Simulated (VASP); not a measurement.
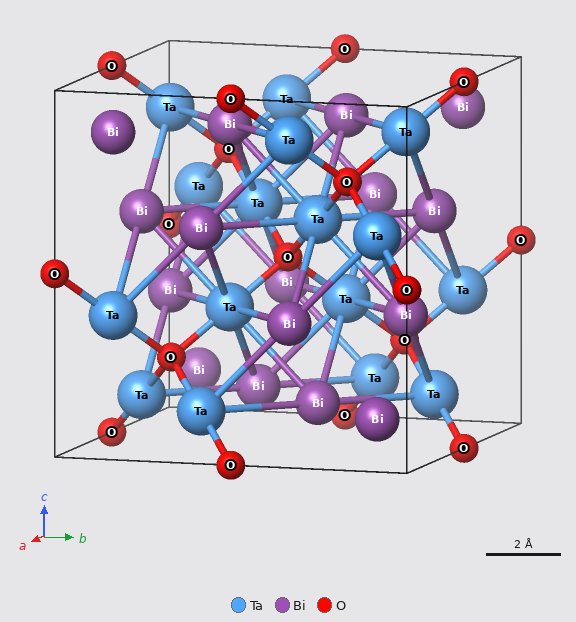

Figure 1. The starting structure (ball-and-stick view of the cell 4 times as large as that of the calculation, set on its symmetry axes, seen slightly off an axis). An atom can appear more than once, as a periodic image.

# Geometry relaxation, with input and output: Ta₂Bi₂O (part 1 of 3)

- system: Ta₂Bi₂O (Fd-3m, 10 atoms in the cell)
- method: Kohn-Sham DFT of a periodic cell, PBE, VASP PAW PBE potentials, recommended, no spin polarisation (VASP 6.6.1)

The structure was built on a prototype by a generator; it need not be a known phase.

OSZICAR
```
N       E                     dE             d eps       ncg     rms          rms(c)
DAV:   1     0.147012441036E+04    0.14701E+04   -0.59360E+04   552   0.190E+03
DAV:   2     0.129560421319E+03   -0.13406E+04   -0.13132E+04   552   0.558E+02
DAV:   3    -0.625045827725E+02   -0.19207E+03   -0.18512E+03   655   0.208E+02
DAV:   4    -0.781075622042E+02   -0.15603E+02   -0.14953E+02   704   0.518E+01
DAV:   5    -0.790337108763E+02   -0.92615E+00   -0.89603E+00   720   0.113E+01    0.219E+01
RMM:   6    -0.713375786205E+02    0.76961E+01   -0.47718E+01   657   0.156E+01    0.928E+00
RMM:   7    -0.712583720865E+02    0.79207E-01   -0.62738E+00   675   0.682E+00    0.475E+00
RMM:   8    -0.712333805179E+02    0.24992E-01   -0.12466E+00   677   0.339E+00    0.113E+00
RMM:   9    -0.712530399248E+02   -0.19659E-01   -0.45518E-01   706   0.186E+00    0.457E-01
RMM:  10    -0.712653058406E+02   -0.12266E-01   -0.13306E-01   778   0.938E-01    0.302E-01
RMM:  11    -0.712660720720E+02   -0.76623E-03   -0.35408E-02   681   0.471E-01    0.104E-01
RMM:  12    -0.712670234363E+02   -0.95136E-03   -0.12394E-02   642   0.260E-01    0.449E-02
RMM:  13    -0.712675316631E+02   -0.50823E-03   -0.57788E-03   573   0.133E-01    0.192E-02
RMM:  14    -0.712677797940E+02   -0.24813E-03   -0.25924E-03   442   0.839E-02    0.109E-02
RMM:  15    -0.712678851021E+02   -0.10531E-03   -0.11164E-03   397   0.591E-02    0.651E-03
RMM:  16    -0.712679452932E+02   -0.60191E-04   -0.63431E-04   376   0.413E-02
   1 F= -.71267945E+02 E0= -.71195840E+02  d E =-.712679E+02
       N       E                     dE             d eps       ncg     rms          rms(c)
DAV:   1    -0.193618936814E+03   -0.12235E+03   -0.27786E+03   668   0.307E+02    0.752E+01
RMM:   2    -0.815567119590E+02    0.11206E+03   -0.27830E+02   582   0.121E+02    0.256E+01
RMM:   3    -0.699105219751E+02    0.11646E+02   -0.69349E+01   620   0.423E+01    0.618E+00
RMM:   4    -0.710018499214E+02   -0.10913E+01   -0.15701E+01   700   0.183E+01    0.423E+00
RMM:   5    -0.712722538850E+02   -0.27040E+00   -0.26262E+00   669   0.784E+00    0.125E+00
RMM:   6    -0.713242018333E+02   -0.51948E-01   -0.70561E-01   722   0.411E+00    0.728E-01
RMM:   7    -0.713420752344E+02   -0.17873E-01   -0.16612E-01   788   0.189E+00    0.562E-01
RMM:   8    -0.713495901751E+02   -0.75149E-02   -0.33660E-02   690   0.788E-01    0.366E-01
RMM:   9    -0.713507915657E+02   -0.12014E-02   -0.10625E-02   698   0.470E-01    0.893E-02
RMM:  10    -0.713510206679E+02   -0.22910E-03   -0.29674E-03   704   0.210E-01    0.323E-02
RMM:  11    -0.713510599669E+02   -0.39299E-04   -0.63878E-04   464   0.105E-01
   2 F= -.71351060E+02 E0= -.71311861E+02  d E =-.831147E-01
       N       E                     dE             d eps       ncg     rms          rms(c)
DAV:   1    -0.970917801145E+02   -0.25741E+02   -0.80458E+02   712   0.251E+02    0.308E+01
RMM:   2    -0.768472645017E+02    0.20245E+02   -0.40348E+01   567   0.431E+01    0.125E+01
RMM:   3    -0.730266802064E+02    0.38206E+01   -0.18375E+01   581   0.279E+01    0.242E+00
RMM:   4    -0.732864445825E+02   -0.25976E+00   -0.48062E+00   728   0.109E+01    0.160E+00
RMM:   5    -0.733147646835E+02   -0.28320E-01   -0.73525E-01   734   0.455E+00    0.109E+00
RMM:   6    -0.733130048783E+02    0.17598E-02   -0.14243E-01   691   0.140E+00    0.610E-01
RMM:   7    -0.733132564049E+02   -0.25153E-03   -0.27357E-02   736   0.766E-01    0.194E-01
RMM:   8    -0.733138113180E+02   -0.55491E-03   -0.92995E-03   671   0.459E-01    0.811E-02
RMM:   9    -0.733139075334E+02   -0.96215E-04   -0.33555E-03   643   0.265E-01    0.633E-02
RMM:  10    -0.733139550567E+02   -0.47523E-04   -0.83485E-04   520   0.135E-01
   3 F= -.73313955E+02 E0= -.73265698E+02  d E =-.204601E+01
       N       E                     dE             d eps       ncg     rms          rms(c)
DAV:   1    -0.733360537703E+02   -0.22146E-01   -0.58492E-01   744   0.578E+00    0.883E-01
RMM:   2    -0.733183862646E+02    0.17668E-01   -0.35111E-02   567   0.120E+00    0.338E-01
RMM:   3    -0.733154485431E+02    0.29377E-02   -0.14922E-02   632   0.719E-01    0.569E-02
RMM:   4    -0.733156216305E+02   -0.17309E-03   -0.23313E-03   667   0.202E-01    0.333E-02
RMM:   5    -0.733156614108E+02   -0.39780E-04   -0.36002E-04   407   0.103E-01
   4 F= -.73315661E+02 E0= -.73268005E+02  d E =-.204772E+01
```

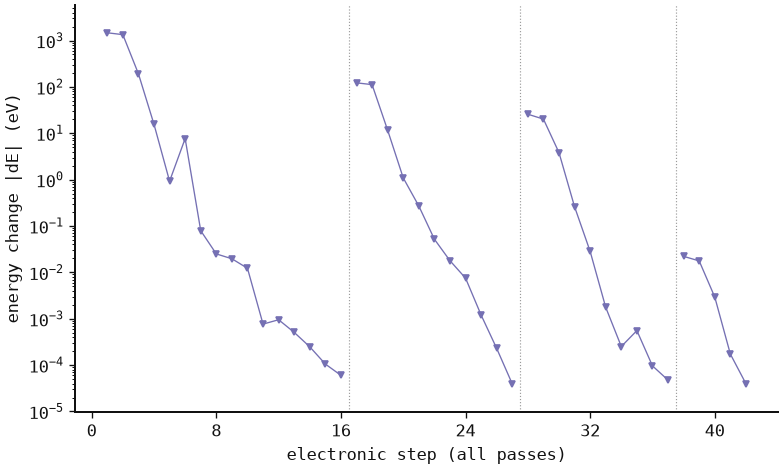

Figure 2. Convergence of the self-consistent field: energy change |dE| against the electronic step. Each stretch between dotted lines is the SCF of one geometry step of a relaxation. The 4 ionic steps take 5 to 16 electronic steps each. The density is held fixed in the first few steps, and dE rises again when its update begins.

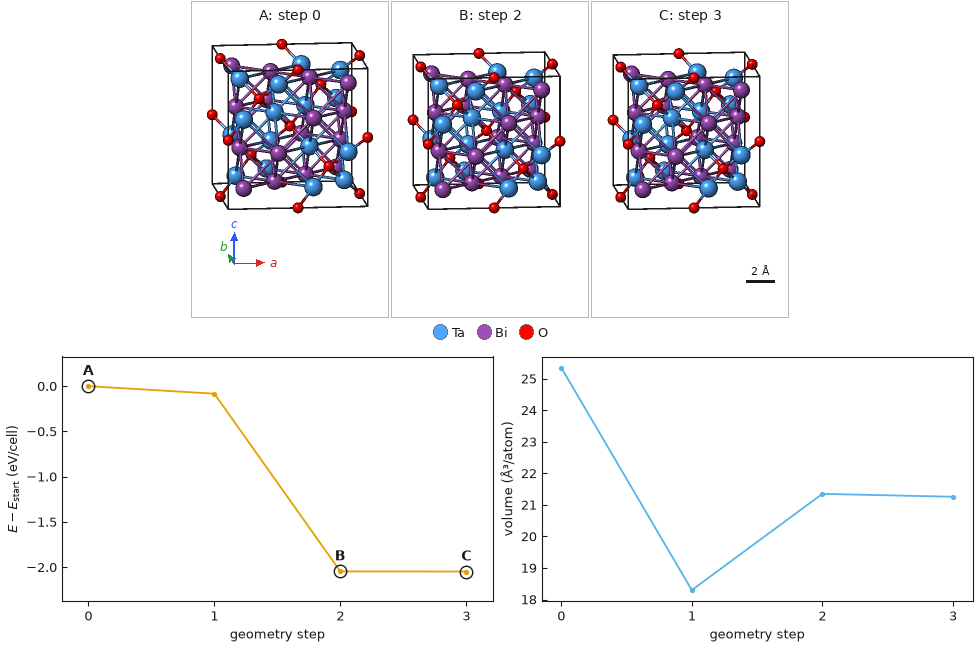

Figure 3. Frames of the relaxation (ball-and-stick view of the cell 4 times as large as that of the calculation, set on its symmetry axes, seen at an oblique angle) above the curves, on which the letters mark them (steps are counted from 0).

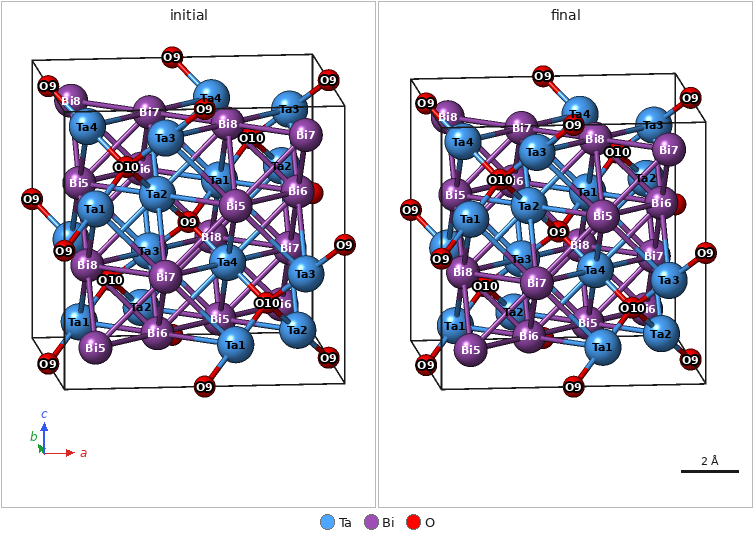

Figure 4. Before (left) and after (right) the relaxation, at one scale (ball-and-stick view of the cell 4 times as large as that of the calculation, set on its symmetry axes, seen at an oblique angle). The atoms keep their places relative to the cell (all moves are under 0.005 Å). The volume changes by −16.2 %, with a = b = c 10.047 → 9.474 Å (−5.7 %). Distances before and after: Bi5–Bi6 3.552 → 3.349 Å, Ta1–Bi6 3.552 → 3.349 Å, Ta1–O10 2.175 → 2.051 Å. The space group stays Fd-3m (No. 227). Over 3 geometry steps the energy falls by 2.048 eV per cell of the calculation. All forces vanish by symmetry, so only the cell relaxes. (Atoms are counted from 1 in the order of the input.)

Parts of OUTCAR
```
SYSTEM = Ta2Bi2O
   EDIFF = 1E-4
   EDIFFG = -0.08
   ENCUT = 520
   GGA = PE
   IBRION = 2
   ISIF = 3
   ISMEAR = 0
   LASPH = .True.
   LREAL = Auto
   NELM = 60
   NSW = 24
   PREC = Normal

 ion  position               nearest neighbor table
   1  0.625  0.625  0.625-   9 2.18  10 2.18   4 3.55   2 3.55   3 3.55   2 3.55   7 3.55   8 3.55
                             3 3.55   6 3.55   8 3.55   4 3.55   6 3.55   7 3.55
   2  0.625  0.625  0.125-   9 2.18  10 2.18   8 3.55   1 3.55   7 3.55   1 3.55   3 3.55   4 3.55
                             3 3.55   5 3.55   8 3.55   4 3.55   5 3.55   7 3.55
   3  0.625  0.125  0.625-   9 2.18  10 2.18   8 3.55   1 3.55   6 3.55   2 3.55   5 3.55   8 3.55
                             1 3.55   2 3.55   4 3.55   4 3.55   5 3.55   6 3.55
   4  0.125  0.625  0.625-   9 2.18  10 2.18   7 3.55   1 3.55   6 3.55   2 3.55   5 3.55   7 3.55
                             3 3.55   5 3.55   6 3.55   1 3.55   2 3.55   3 3.55
   5  0.125  0.125  0.125-   6 3.55   7 3.55   8 3.55   3 3.55   4 3.55   6 3.55   2 3.55   4 3.55
                             7 3.55   2 3.55   3 3.55   8 3.55
   6  0.125  0.125  0.625-   3 3.55   4 3.55   5 3.55   5 3.55   7 3.55   8 3.55   1 3.55   4 3.55
                             7 3.55   1 3.55   3 3.55   8 3.55
   7  0.125  0.625  0.125-   2 3.55   4 3.55   5 3.55   1 3.55   4 3.55   6 3.55   5 3.55   6 3.55
                             8 3.55   1 3.55   2 3.55   8 3.55
   8  0.625  0.125  0.125-   2 3.55   3 3.55   5 3.55   1 3.55   3 3.55   6 3.55   1 3.55   2 3.55
                             7 3.55   5 3.55   6 3.55   7 3.55
   9  0.500  0.500  0.500-   1 2.18   2 2.18   3 2.18   4 2.18
  10  0.750  0.750  0.750-   1 2.18   2 2.18   3 2.18   4 2.18

  LATTYP: Found a face centered cubic cell.
 ALAT       =    10.0466201600

  Lattice vectors:

 A1 = (   0.0000000000,   5.0233100800,   5.0233100800)
 A2 = (   5.0233100800,   0.0000000000,   5.0233100800)
 A3 = (   5.0233100800,   5.0233100800,   0.0000000000)

Analysis of symmetry for initial positions (statically):
=====================================================================
 Subroutine PRICEL returns:
 Original cell was already a primitive cell.

 Routine SETGRP: Setting up the symmetry group for a
 face centered cubic supercell.

 Subroutine GETGRP returns: Found 48 space group operations
 (whereof 24 operations were pure point group operations)
 out of a pool of 48 trial point group operations.

The static configuration has the point symmetry T_d .
 The point group associated with its full space group is O_h .

Analysis of symmetry for dynamics (positions and initial velocities):
=====================================================================
 Subroutine PRICEL returns:
 Original cell was already a primitive cell.

 Routine SETGRP: Setting up the symmetry group for a
 face centered cubic supercell.

 Subroutine GETGRP returns: Found 48 space group operations
 (whereof 24 operations were pure point group operations)
 out of a pool of 48 trial point group operations.

The dynamic configuration has the point symmetry T_d .
 The point group associated with its full space group is O_h .

 Subroutine INISYM returns: Found 48 space group operations
 (whereof 24 operations are pure point group operations),
 and found     1 'primitive' translations

----------------------------------------------------------------------------------------

                                     Primitive cell

  volume of cell :     253.5128

  direct lattice vectors                    reciprocal lattice vectors
     0.000000000  5.023310080  5.023310080    -0.099535962  0.099535962  0.099535962
     5.023310080  0.000000000  5.023310080     0.099535962 -0.099535962  0.099535962
     5.023310080  5.023310080  0.000000000     0.099535962  0.099535962 -0.099535962

  length of vectors
     7.104033243  7.104033243  7.104033243     0.172401343  0.172401343  0.172401343

  position of ions in fractional coordinates (direct lattice)
     0.625000000  0.625000000  0.625000000
     0.625000000  0.625000000  0.125000000
     0.625000000  0.125000000  0.625000000
     0.125000000  0.625000000  0.625000000
     0.125000000  0.125000000  0.125000000
     0.125000000  0.125000000  0.625000000
     0.125000000  0.625000000  0.125000000
     0.625000000  0.125000000  0.125000000
     0.500000000  0.500000000  0.500000000
     0.750000000  0.750000000  0.750000000

  ion indices of the primitive-cell ions
   primitive index   ion index
                 1           1
                 2           2
                 3           3
                 4           4
                 5           5
                 6           6
                 7           7
                 8           8
                 9           9
                10          10

----------------------------------------------------------------------------------------

 KPOINTS: k-points

Automatic generation of k-mesh.
 Grid dimensions read from file:
 generate k-points for:    3    3    3

 Generating k-lattice:

  Cartesian coordinates                     Fractional coordinates (reciprocal lattice)
    -0.033178654  0.033178654  0.033178654     0.333333333  0.000000000  0.000000000
     0.033178654 -0.033178654  0.033178654     0.000000000  0.333333333  0.000000000
     0.033178654  0.033178654 -0.033178654     0.000000000  0.000000000  0.333333333

  Length of vectors
     0.057467114  0.057467114  0.057467114

  Shift w.r.t. Gamma in fractional coordinates (k-lattice)
     0.000000000  0.000000000  0.000000000

 Subroutine IBZKPT returns following result:
 ===========================================

 Found      4 irreducible k-points:

 Following reciprocal coordinates:
            Coordinates               Weight
  0.000000  0.000000  0.000000      1.000000
  0.333333  0.000000  0.000000      8.000000
  0.333333  0.333333  0.000000      6.000000
 -0.333333  0.333333  0.000000     12.000000
```

Timing: the PBE cell relaxation behind this (10 atoms in its input) took 2.7 min of wall time on one MPI rank of Intel Xeon Platinum 8488C (Sapphire Rapids). Launch command: `mpirun -np 1 vasp_std > vasp.out`. The host was shared, so the time is rough.
